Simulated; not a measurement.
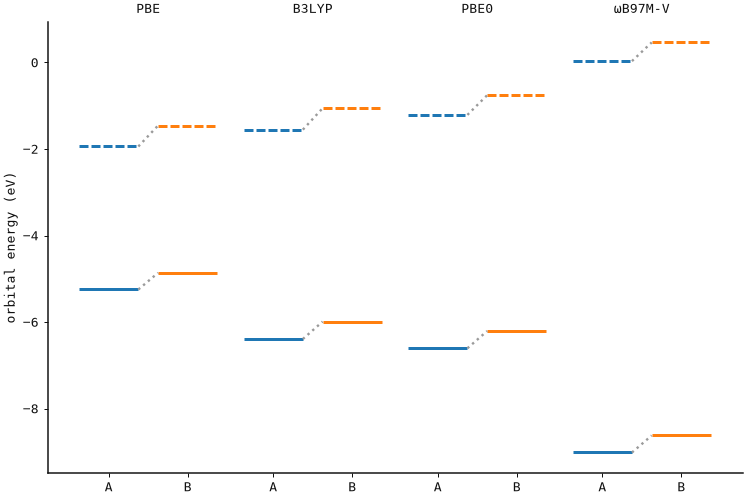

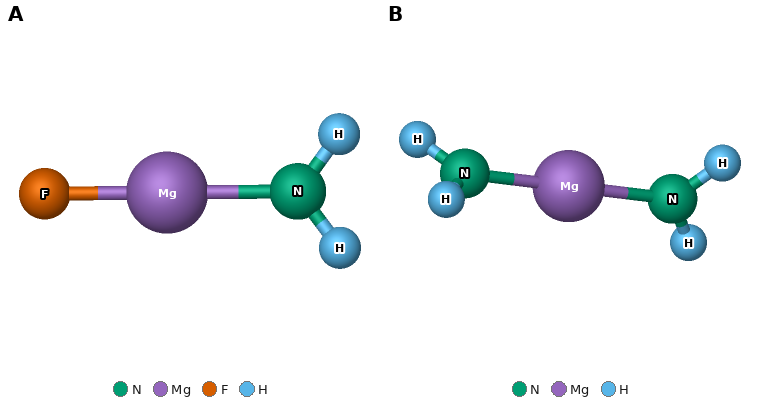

One change: A, MgNH₂F (SMILES [NH2][Mg][F]), becomes B, MgN₂H₄ (SMILES [NH2][Mg][NH2]). F on Mg is replaced by NH₂. HOMO (solid) and LUMO (dashed) computed in def2-TZVPP at PBE0-D4/def2-TZVP geometries, both minima by their frequencies, gas phase. Empty levels above zero depend strongly on the basis.

Question: What does the change do to HOMO and LUMO?

Answer: PBE: the HOMO rises by 0.39 eV, the LUMO rises by 0.48 eV, and the separation goes from 3.31 to 3.40 eV. B3LYP: the HOMO rises by 0.40 eV, the LUMO rises by 0.50 eV, and the separation goes from 4.84 to 4.93 eV. PBE0: the HOMO rises by 0.40 eV, the LUMO rises by 0.45 eV, and the separation goes from 5.39 to 5.45 eV. ωB97M-V: the HOMO rises by 0.39 eV, the LUMO rises by 0.43 eV, and the separation goes from 9.05 to 9.09 eV.

Question: Do the functionals agree on the effect?

Answer: They agree on the direction for both levels; the HOMO shift lies between 0.39 and 0.40 eV and the LUMO shift between 0.43 and 0.50 eV, while the separations themselves differ by up to 5.7 eV between functionals.
